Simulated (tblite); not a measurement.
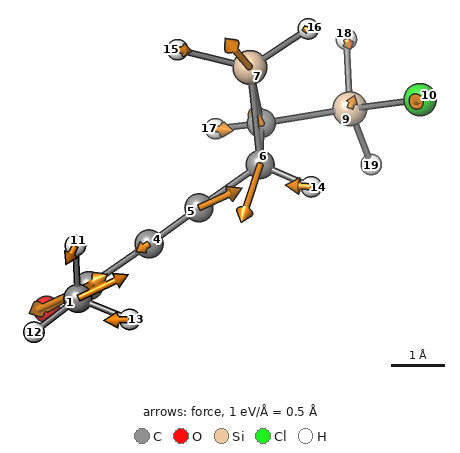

Starting geometry of C6H9ClOSi2 with the computed forces as orange arrows. A ball-and-stick model, seen from a free direction.

Level of theory: GFN2-xTB geometry optimisation, gas phase in tblite. 

Is this structure relaxed? If not, where do the atoms go?

Answer. It isn't relaxed: the largest force vector, on O atoms, is 3.42 eV/Å. The final displacements have little in common with the starting forces (cosine between the two patterns 0.10). Over 131 geometry steps the energy falls by 0.670 eV. An H atom moves most after the best rigid fit: 0.93 Å. By element the largest moves are H 0.93 Å, O 0.81 Å, C 0.50 Å, Si 0.39 Å, Cl 0.35 Å. Among the contacts that change: Si–Si 3.077 → 3.380 Å, Cl–Si 2.099 → 2.024 Å, C–C 1.482 → 1.553 Å, C–C 1.469 → 1.404 Å. Bond angles that change, for instance: Si–C–Si 110.7° → 127.2°, C–C–H 103.2° → 110.3°, Si–C–H 118.2° → 112.0°.

Timing: the GFN2-xTB geometry optimisation behind this (19 atoms in its input) needed 2.8 s of wall time on one thread of Arm Neoverse N1, with a peak memory of 0.18 GiB. The host was shared with other jobs, which can slow a run.
